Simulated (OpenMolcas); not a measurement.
## C₂H₃In: single-point calculation (part 1 of 2)

- system: C₂H₃In, multiplicity 3
- method: HF/STO-3G, UHF (OpenMolcas 26.06)

The geometry is that of the parent species in another charge or spin state. The geometry comes from this level: PBE0-D4/def2-TZVP.

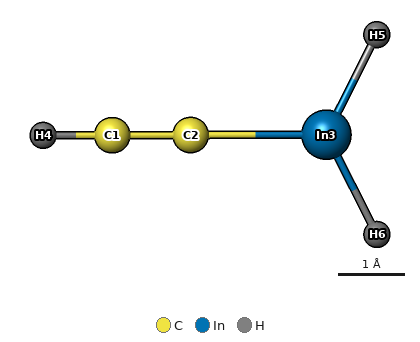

Figure 1. The structure as given in the input (ball-and-stick view, seen at an oblique angle; atoms are numbered from 1 in the order of the input). Sticks mark near contacts. Bond lengths as drawn: C–C 1.21 Å, C–H 1.07 Å, C–In 2.10 Å and H–In 1.71 Å.

**Input file**
```
&GATEWAY
BasLib = $CurrDir
Coord
6
bohr
C     -0.35262289    -3.64339197     0.02853486
C     -0.13303672    -1.36702788     0.01114938
In     0.24925488     2.57739746    -0.02003110
H     -0.54613085    -5.64952522     0.04403062
H      1.27273054     3.93346493    -2.77562973
H     -0.49019496     4.14889371     2.71175699
Basis = STO-3G
Group = NoSym
&SEWARD
&SCF
UHF
Spin = 3
Thresholds = 1e-10 1e-07 1e-07 1e-05
PrOrbitals = 1 2
```

Launched with:
```bash
export MOLCAS_MEM=1860
pymolcas calc.input > calc.log
```

**Output**
```
--- Start Module: gateway ---

                                              &GATEWAY

                       available to each process: 1.9 GB of memory, 1 thread

 Basis Set     1 Label: C.STO-3G
 Basis set is read from library:.
 basistype.tbl is not found

 Basis Set     2 Label: IN.STO-3G
 Basis set is read from library:.
 basistype.tbl is not found

 Basis Set     3 Label: H.STO-3G
 Basis set is read from library:.
 basistype.tbl is not found

++    Symmetry information:
      ---------------------

                    Character Table for C1

                             E
                    a        1  x, y, xy, Rz, z, xz, Ry, yz, Rx, I
--

++    Basis set information:
      ----------------------

      Basis set label: C.STO-3G.........

      Electronic valence basis set:
      ------------------
      Associated Effective Charge   6.000000 au
      Associated Actual Charge      6.000000 au
      Nuclear Model: Point charge

      Shell  nPrim  nBasis  Cartesian Spherical Contaminant
         s       6       2        X
         p       3       1        X

      Basis set label: IN.STO-3G.........

      Electronic valence basis set:
      ------------------
      Associated Effective Charge  49.000000 au
      Associated Actual Charge     49.000000 au
      Nuclear Model: Point charge

      Shell  nPrim  nBasis  Cartesian Spherical Contaminant
         s      15       5        X
         p      12       4        X
         d       6       2                 X

      Basis set label: H.STO-3G.........

      Electronic valence basis set:
      ------------------
      Associated Effective Charge   1.000000 au
      Associated Actual Charge      1.000000 au
      Nuclear Model: Point charge

      Shell  nPrim  nBasis  Cartesian Spherical Contaminant
         s       3       1        X
--

++    Molecular structure info:
      -------------------------

                    ************************************************
                    **** Cartesian Coordinates / bohr, angstrom ****
                    ************************************************

     Center  Label                x              y              z                     x              y              z
        1      C1              -0.352623      -3.643392       0.028535             -0.186600      -1.928000       0.015100
        2      C2              -0.133037      -1.367028       0.011149             -0.070400      -0.723400       0.005900
        3      IN3              0.249255       2.577397      -0.020031              0.131900       1.363900      -0.010600
        4      H4              -0.546131      -5.649525       0.044031             -0.289000      -2.989600       0.023300
        5      H5               1.272731       3.933465      -2.775630              0.673500       2.081500      -1.468800
        6      H6              -0.490195       4.148894       2.711757             -0.259400       2.195500       1.435000

                    ***************************************
                    *    InterNuclear Distances / bohr    *
                    ***************************************

               1 C1            2 C2            3 IN3           4 H4            5 H5            6 H6
    1 C1       0.000000
    2 C2       2.286997        0.000000
    3 IN3      6.250027        3.963030        0.000000
    4 H4       2.015504        4.302501        8.265531        0.000000
    5 H5       8.240987        6.151223        3.237243       10.153445        0.000000
    6 H6       8.242471        6.151929        3.237136       10.155240        5.767645        0.000000

                    *******************************************
                    *    InterNuclear Distances / angstrom    *
                    *******************************************

               1 C1            2 C2            3 IN3           4 H4            5 H5            6 H6
    1 C1       0.000000
    2 C2       1.210227        0.000000
    3 IN3      3.307372        2.097145        0.000000
    4 H4       1.066559        2.276785        4.373931        0.000000
    5 H5       4.360943        3.255087        1.713075        5.372972        0.000000
    6 H6       4.361728        3.255461        1.713019        5.373922        3.052106        0.000000

                    **************************************
                    *    Valence Bond Angles / degree    *
                    **************************************
                          Atom centers                 Phi
                      2 C2       1 C1       4 H4       180.00
--

            Nuclear Potential Energy            181.31654814 au

--- Stop Module: gateway /rc=_RC_ALL_IS_WELL_ ---

--- Start Module: seward ---

                                              &SEWARD

                       available to each process: 1.9 GB of memory, 1 thread

               SEWARD will generate:
                  Multipole Moment integrals up to order  2
                  Kinetic Energy integrals
                  Nuclear Attraction integrals (point charge)
                  One-Electron Hamiltonian integrals
                  Velocity integrals
                  Orbital angular momentum around (  0.1624   1.6803  -0.0130 )
                  Velocity quadrupole around (  0.1624   1.6803  -0.0130 )
                  Two-Electron Repulsion integrals

                   Integrals are discarded if absolute value <: 1.00E-14
                   Integral cutoff threshold is set to       <: 1.00E-16

            Nuclear Potential Energy            181.31654814 au

      Basis set specifications :
      Symmetry species         a
      Basis functions           40

--- Stop Module: seward /rc=_RC_ALL_IS_WELL_ ---

--- Start Module: scf ---

                                                &SCF

                       available to each process: 1.9 GB of memory, 1 thread

++    Input section:
      --------------

      Header of the integral files:

      Cartesian coordinates in angstrom:
      -----------------------------------------------------
      No.  Label        X            Y            Z
      -----------------------------------------------------
       1   C1        -0.18660000  -1.92800000   0.01510000
       2   C2        -0.07040000  -0.72340000   0.00590000
       3   IN3        0.13190000   1.36390000  -0.01060000
       4   H4        -0.28900000  -2.98960000   0.02330000
       5   H5         0.67350000   2.08150000  -1.46880000
       6   H6        -0.25940000   2.19550000   1.43500000
      -----------------------------------------------------
      Nuclear repulsion energy =  181.31654814
--

++    Orbital specifications:
      -----------------------

      Symmetry species               1
                                     a
      Frozen orbitals                0
      Start temperature = 0.500
      End temperature   = 0.010
      Temperature Factor= 0.460
      Deleted orbitals               0
      Total number of orbitals      40
      Number of basis functions     40
--

      Molecular charge                           0.000

++    Optimization specifications:
      ----------------------------

      SCF Algorithm: Conventional USCF
      D(i)-D(i-1) density differences are used
      Number of density matrices in core                 5
      Maximum number of NDDO SCF iterations            400
      Maximum number of HF SCF iterations              400
      Threshold for SCF energy change             1.00E-10
      Threshold for density matrix                1.00E-07
      Threshold for Fock matrix                   1.00E-07
      Threshold for linear dependence             1.00E-09
      Threshold at which DIIS is turned on        1.50E-01
      Maximum depth in the DIIS procedure                5
      Maximum depth in the BFGS Hessian update          30
      Threshold at which QNR/C2DIIS is turned on  7.50E-02
      Threshold for Norm(delta) (QNR/C2DIIS)      1.00E-05
      All orbitals punched on: UHFORB
--

      Input vectors read from INPORB
      Orbital file label: *Guess orbitals

++ Convergence information
                               UHF SCF        iterations: Energy and convergence statistics

Iter     Tot. SCF        One-elec.       Two-elec.     Energy      Max Dij or  Max Fij      DNorm      TNorm      AccCon     Time
         Energy          Energy          Energy        Change      Delta Norm                                                in Sec.

 The total and one-electron energies are shifted by a value of      5000. a.u.

   1  -751.932857994 -3262.214867569  2328.965461431   0.00E+00    1.77E-01*   2.44E+01*    1.69E+01   5.41E+02   None         0.
   2  -754.331890382 -3359.267885505  2423.619446979  -2.40E+00*   3.73E-01*   6.04E-01*    8.14E+00   5.52E+02   EDIIS        0.
   3  -752.860159286 -3276.625771217  2342.449063788   1.47E+00*   8.79E-02*   4.15E-01*    6.55E+00   5.42E+02   EDIIS        0.
   4  -758.875845107 -3338.470501771  2398.278108520  -6.02E+00*   1.10E-01*   8.18E-02*    4.09E+00   5.49E+02   EDIIS        0.
   5  -759.029952215 -3336.782518527  2396.436018168  -1.54E-01*   1.48E-01*   5.25E-02*    1.17E+00   5.49E+02   EDIIS        0.
   6  -759.103712049 -3334.156708207  2393.736448015  -7.38E-02*   2.65E-01*   4.61E-02*    7.24E-01   5.49E+02   EDIIS        0.
   7  -759.114466906 -3335.942335734  2395.511320684  -1.08E-02*   9.61E-02*   4.79E-02*    5.11E-01   5.49E+02   EDIIS        0.
   8  -759.119184817 -3334.858527729  2394.422794769  -4.72E-03*   1.08E-01*   3.03E-02*    2.63E-01   5.49E+02   EDIIS        0.

       Fermi aufbau procedure completed!
      nOcc(alpha)=   33
      nOcc(beta) =   31

   9  -759.122077868 -3335.553108692  2395.114482680  -2.89E-03*   9.53E-02*   1.29E-02*    2.00E-01   5.49E+02   c2DIIS       0.
  10  -759.124028585 -3335.432584304  2394.992007576  -1.95E-03*   9.37E-02*   4.21E-03*    1.25E-01   5.49E+02   c2DIIS       0.
  11  -759.124848092 -3335.483523019  2395.042126783  -8.20E-04*   9.30E-02*   3.70E-03*    1.27E-01   5.49E+02   c2DIIS       0.
  12  -759.125546088 -3335.524560746  2395.082466514  -6.98E-04*   9.20E-02*   3.46E-03*    1.31E-01   5.49E+02   c2DIIS       0.
  13  -759.126178558 -3335.554836657  2395.112109955  -6.32E-04*   9.54E-02*   2.85E-03*    1.38E-01   5.49E+02   c2DIIS       0.
  14  -759.126712030 -3335.643154146  2395.199893973  -5.33E-04*   9.66E-02*   4.73E-02*    1.33E-01   5.49E+02   c2DIIS       0.
  15  -759.132473905 -3337.099377663  2396.650355615  -5.76E-03*   4.90E-02*   1.65E-02*    4.17E-01   5.49E+02   c2DIIS       0.
  16  -759.135702170 -3337.188338952  2396.736088639  -3.23E-03*   1.69E-01*   2.11E-02*    3.74E-01   5.49E+02   QNRc2DIIS    0.
  17  -759.139753301 -3336.598620704  2396.142319260  -4.05E-03*   9.14E-02*   9.23E-03*    2.96E-01   5.49E+02   QNRc2DIIS    0.
  18  -759.140818151 -3336.666128606  2396.208762312  -1.06E-03*   1.67E-01*   5.88E-03*    1.29E-01   5.49E+02   QNRc2DIIS    0.
  19  -759.141730773 -3336.696214928  2396.237936012  -9.13E-04*   3.30E-02*   4.65E-03*    2.30E-01   5.49E+02   QNRc2DIIS    0.
  20  -759.141908791 -3336.713295317  2396.254838383  -1.78E-04*   3.93E-02*   1.86E-03*    5.02E-02   5.49E+02   QNRc2DIIS    0.
  21  -759.142015071 -3336.698679617  2396.240116403  -1.06E-04*   2.38E-02*   1.30E-03*    6.24E-02   5.49E+02   QNRc2DIIS    0.
  22  -759.142032979 -3336.668575882  2396.209994759  -1.79E-05*   1.06E-02*   5.46E-04*    3.74E-02   5.49E+02   QNRc2DIIS    0.
  23  -759.142040074 -3336.665015416  2396.206427198  -7.10E-06*   3.56E-03*   2.56E-04*    1.44E-02   5.49E+02   QNRc2DIIS    0.
  24  -759.142041442 -3336.663579888  2396.204990303  -1.37E-06*   1.48E-03*   1.12E-04*    5.68E-03   5.49E+02   QNRc2DIIS    0.
  25  -759.142041669 -3336.664393549  2396.205803736  -2.27E-07*   7.21E-04*   5.31E-05*    2.36E-03   5.49E+02   QNRc2DIIS    0.
  26  -759.142041716 -3336.665329394  2396.206739534  -4.70E-08*   6.82E-04*   2.67E-05*    1.16E-03   5.49E+02   QNRc2DIIS    0.
  27  -759.142041740 -3336.665751845  2396.207161962  -2.34E-08*   4.79E-04*   1.84E-05*    1.04E-03   5.49E+02   QNRc2DIIS    0.
  28  -759.142041748 -3336.665958157  2396.207368266  -8.82E-09*   2.94E-04*   1.63E-05*    6.92E-04   5.49E+02   QNRc2DIIS    0.
  29  -759.142041753 -3336.666028058  2396.207438162  -4.39E-09*   2.24E-05*   3.86E-06*    4.32E-04   5.49E+02   QNRc2DIIS    0.
  30  -759.142041753 -3336.666056302  2396.207466406  -7.91E-11    1.85E-05*   1.71E-06*    3.32E-05   5.49E+02   QNRc2DIIS    0.
  31  -759.142041753 -3336.666080972  2396.207491076  -2.91E-11    3.59E-06    4.42E-07*    2.73E-05   5.49E+02   QNRc2DIIS    0.
  32  -759.142041753 -3336.666086690  2396.207496794  -5.46E-12    7.01E-07    6.28E-08     5.21E-06   5.49E+02   QNRc2DIIS    0.

       Convergence after  32 Iterations
--

 *****************************************************************************************************************************
 *                                             SCF/KS-DFT Program, Final results                                             *
 *                                                       Final Results                                                       *
 *****************************************************************************************************************************

::    Total SCF energy                              -5759.1420417529
      One-electron energy                           -8336.6660866902
      Two-electron energy                            2396.2074967939
      Nuclear repulsion energy                        181.3165481434
      Kinetic energy (interpolated)                  5758.4044719341
      Virial theorem                                    1.0001280858
      Total spin, S(S+1)                                2.0480006905
      Total spin, S                                     1.0159157927
      Max non-diagonal density matrix element           0.0000002983
      Max non-diagonal Fock matrix element              0.0000000579

      All orbitals with orbital energies smaller than  E(LUMO)+0.5 are printed

++    Molecular orbitals:
      -------------------

      Title: UHF orbitals (alpha)

      Molecular orbitals for symmetry species 1: a

      Basis set list:
        1 C1     1s                 11 IN3    1s                 21 IN3    2py                31 IN3    3d1-
        2 C1     1s                 12 IN3    1s                 22 IN3    2py                32 IN3    3d0
        3 C1     2px                13 IN3    1s                 23 IN3    2py                33 IN3    3d0
        4 C1     2py                14 IN3    1s                 24 IN3    2pz                34 IN3    3d1+
        5 C1     2pz                15 IN3    1s                 25 IN3    2pz                35 IN3    3d1+
        6 C2     1s                 16 IN3    2px                26 IN3    2pz                36 IN3    3d2+
        7 C2     1s                 17 IN3    2px                27 IN3    2pz                37 IN3    3d2+
        8 C2     2px                18 IN3    2px                28 IN3    3d2-               38 H4     1s
        9 C2     2py                19 IN3    2px                29 IN3    3d2-               39 H5     1s
       10 C2     2pz                20 IN3    2py                30 IN3    3d1-               40 H6     1s

  Index Energy  Occupation Coefficients ...

    1 -986.8162    1.0000         11 IN3    1s     ( 0.995),

    2 -145.9530    1.0000         12 IN3    1s     ( 1.045),
```

Run time: the OpenMolcas run behind this (6 atoms in its input) took 2.8 s of wall time on one thread of Arm Neoverse V1. The host was shared, so the time is rough.
